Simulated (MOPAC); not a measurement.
# the pair AlH3···AsH3: MNDO

Aim: the vertical ionisation energy of the pair AlH3···AsH3 at MNDO, from 2 runs. 

Program for the calculation: MOPAC 23.2.5.

6 further runs of the same task are left out: 2 that didn't finish, 4 set aside as unsound or not needed.

**1. The structure to begin with**

AlAsH6 has 8 atoms, charge 0, and is taken as a singlet. Geometry: optimised at MNDO.

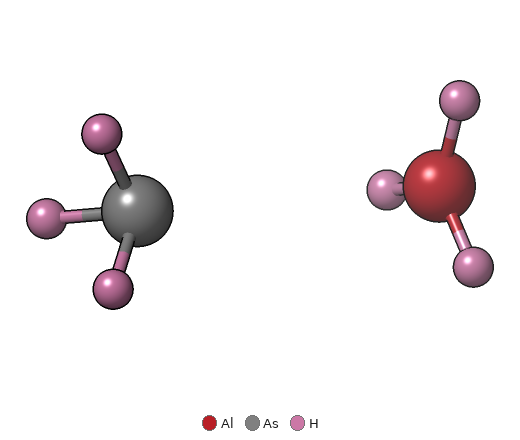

The structure, seen from a chosen angle (aluminium red, arsenic grey, hydrogen pink).

**2. Vibrational wavenumbers at MNDO**

Contents of job.mop:

```
MNDO THERMO FORCE SINGLET AUX(PRECISION=6) T=10M THREADS=1
MNDO frequencies
[AlH3-][AsH3+]
Al    -1.062937 +1     0.412048 +1    -2.832821 +1
As     0.771237 +1    -0.286080 +1     1.941936 +1
H     -0.376392 +1    -0.715110 +1    -3.305781 +1
H     -2.358700 +1     0.277153 +1    -2.314653 +1
H     -0.469593 +1     1.679654 +1    -2.914412 +1
H      1.556940 +1     0.795230 +1     2.712282 +1
H      1.698610 +1    -1.438615 +1     2.379691 +1
H     -0.248412 +1    -0.519520 +1     3.075862 +1
```

Launch:

```
mopac job.mop
```

job.out:

```text
MOPAC v23.2.5
MNDO CALCULATION RESULTS
[...]
           Empirical Formula: H6 Al As  =     8 atoms
      MOLECULAR POINT GROUP   :   C1
[...]
 DIPOLE           X         Y         Z       TOTAL
 POINT-CHG.     0.545    -0.023    -0.026     0.546
 HYBRID         1.698    -0.088    -0.092     1.702
 SUM            2.243    -0.111    -0.118     2.249
          GRADIENT NORM =   0.03794
[...]
         ENERGY IS NOT MEANINGFULL. ZERO POINT ENERGY PRINTED
[...]
 FREQUENCY            -8.25         As2 -- H 7         +34.3% (-99.9%)      1.2%
[...]
 FREQUENCY            10.17         As2 -- H 6         +18.3% (999.0%)     17.4%
[...]
 FREQUENCY          2125.06         Al1 -- H 3         +55.4% ( 75.1%)     99.2%
[...]
 FREQUENCY          2260.31         As2 -- H 6         +64.3% ( 80.5%)     99.4%
[...]
 FREQUENCY          2260.36         As2 -- H 8         +59.5% ( 77.4%)     99.3%
[...]
 FREQUENCY          2282.48         As2 -- H 8         +33.6% ( 57.6%)     98.7%
[...]
   TEMP. (K)   PARTITION FUNCTION   H.O.F.    ENTHALPY  HEAT CAPACITY ENTROPY
                                   KCAL/MOL   CAL/MOLE    CAL/K/MOL  CAL/K/MOL
 298.00  VIB.     0.3227D+06                  3433.6425    15.0945    36.7291
         ROT.     0.1506D+06                   888.2803     2.9808    26.6731
         INT.     0.4861D+11                  4321.9228    18.0754    63.4022
         TRA.     0.1084D+28                  1480.4672     4.9680    39.9438
         TOT.                       28.216    5802.3900    23.0434   103.3461
 200.00  VIB.     0.3612D+05                  2078.7141    12.6535    31.2483
         ROT.     0.8281D+05                   596.1613     2.9808    25.4844
[...]
           FORCE CONSTANT IN CARTESIAN COORDINATES (Millidynes/A)
    ATOM   CHEMICAL       X               Y               Z
   NUMBER   SYMBOL  FORCE CONSTANT  FORCE CONSTANT  FORCE CONSTANT
      1      Al        0.985260        4.248694        4.245604
      2      As        3.437366        3.459901        3.460003
      3       H        0.115510        2.584108        0.286577
      4       H        0.115205        0.860051        2.010645
      5       H        0.114856        0.863851        2.007282
      6       H        1.035771        0.861649        1.601595
      7       H        1.126111        2.117324        0.255994
      8       H        0.806440        0.786026        1.907392
[...]
 * JOB ENDED NORMALLY *
[...]
```

Run time: 0.06 s. Hardware: 1 thread of Intel Xeon 6975P-C (Granite Rapids), shared host.

**3. The doublet cation: a single-point energy at MNDO**

Contents of run.mop:

```
MNDO DOUBLET CHARGE=1 DISP 1SCF AUX(PRECISION=9) THREADS=1


Al    -1.062937 +1     0.412048 +1    -2.832821 +1
As     0.771237 +1    -0.286080 +1     1.941936 +1
H     -0.376392 +1    -0.715110 +1    -3.305781 +1
H     -2.358700 +1     0.277153 +1    -2.314653 +1
H     -0.469593 +1     1.679654 +1    -2.914412 +1
H      1.556940 +1     0.795230 +1     2.712282 +1
H      1.698610 +1    -1.438615 +1     2.379691 +1
H     -0.248412 +1    -0.519520 +1     3.075862 +1
```

Launch:

```
mopac run.mop
```

run.out:

```text
MOPAC v23.2.5
MNDO CALCULATION RESULTS
[...]
           Empirical Formula: H6 Al As  =     8 atoms
      MOLECULAR POINT GROUP   :   C1
[...]
     SCF FIELD WAS ACHIEVED
[...]
                              SUM =        283.33040 KCAL/MOL = FINAL HEAT OF FORMATION
          TOTAL ENERGY            =       -244.89285 EV
          ELECTRONIC ENERGY       =       -568.88018 EV
          CORE-CORE REPULSION     =        323.98733 EV
          COSMO AREA              =        139.67 SQUARE ANGSTROMS
          COSMO VOLUME            =        117.20 CUBIC ANGSTROMS
          IONIZATION POTENTIAL    =         14.616352 EV
          ALPHA SOMO LUMO (EV)    =        -14.616 -5.726
          BETA  SOMO LUMO (EV)    =        -14.616-10.826
          NO. OF ALPHA ELECTRONS  =          7
          NO. OF BETA  ELECTRONS  =          6
          MOLECULAR WEIGHT        =        107.9505         POINT GROUP:  C1
[...]
                             CARTESIAN COORDINATES
   1   Al       -1.062937000     0.412048000    -2.832821000
   2   As        0.771237000    -0.286080000     1.941936000
   3    H       -0.376392000    -0.715110000    -3.305781000
   4    H       -2.358700000     0.277153000    -2.314653000
   5    H       -0.469593000     1.679654000    -2.914412000
   6    H        1.556940000     0.795230000     2.712282000
   7    H        1.698610000    -1.438615000     2.379691000
   8    H       -0.248412000    -0.519520000     3.075862000
           Empirical Formula: H6 Al As  =     8 atoms
      MOLECULAR POINT GROUP   :   C1
[...]
              NET ATOMIC CHARGES AND DIPOLE CONTRIBUTIONS
  ATOM NO.   TYPE          CHARGE      No. of ELECS.   s-Pop       p-Pop
    1         Al           1.217712        1.7823     1.00439     0.77790
    2         As          -0.202577        5.2026     1.86273     3.33984
    3          H           0.017271        0.9827     0.98273
    4          H          -0.240535        1.2405     1.24054
    5          H           0.005358        0.9946     0.99464
    6          H           0.067038        0.9330     0.93296
    7          H           0.068313        0.9317     0.93169
    8          H           0.067420        0.9326     0.93258
 DIPOLE           X         Y         Z       TOTAL
 POINT-CHG.    -4.593     2.423   -16.540    17.336
 HYBRID         0.646    -0.218     1.578     1.719
 SUM           -3.947     2.205   -14.961    15.630
[...]
                    (S**2)  =    0.796053
[...]
 * JOB ENDED NORMALLY *
[...]
```

Wall time 0.02 s (1 thread of Intel Xeon 6975P-C (Granite Rapids), shared host).

**4. Summary of results**

Level: MNDO.

```
                                          quantity                value
                    run 2, MNDO: heat of formation        28.2 kcal/mol
           run 2, MNDO: lowest harmonic wavenumber  8i cm⁻¹ (imaginary)
          run 2, MNDO: highest harmonic wavenumber            2282 cm⁻¹
                      doublet cation: total energy          -8.99965 Eh
        doublet cation: HOMO energy (over α and β)            -14.62 eV
                 doublet cation: heat of formation       283.3 kcal/mol
                              doublet cation: ⟨S²⟩                0.796
vertical ionisation energy (to the doublet cation)            11.063 eV
```

The vertical ionisation energy comes to 11.06 eV (1067 kJ/mol). 1 mode is imaginary (lowest 8i cm⁻¹); so small a value may be numerical noise or a very soft motion.
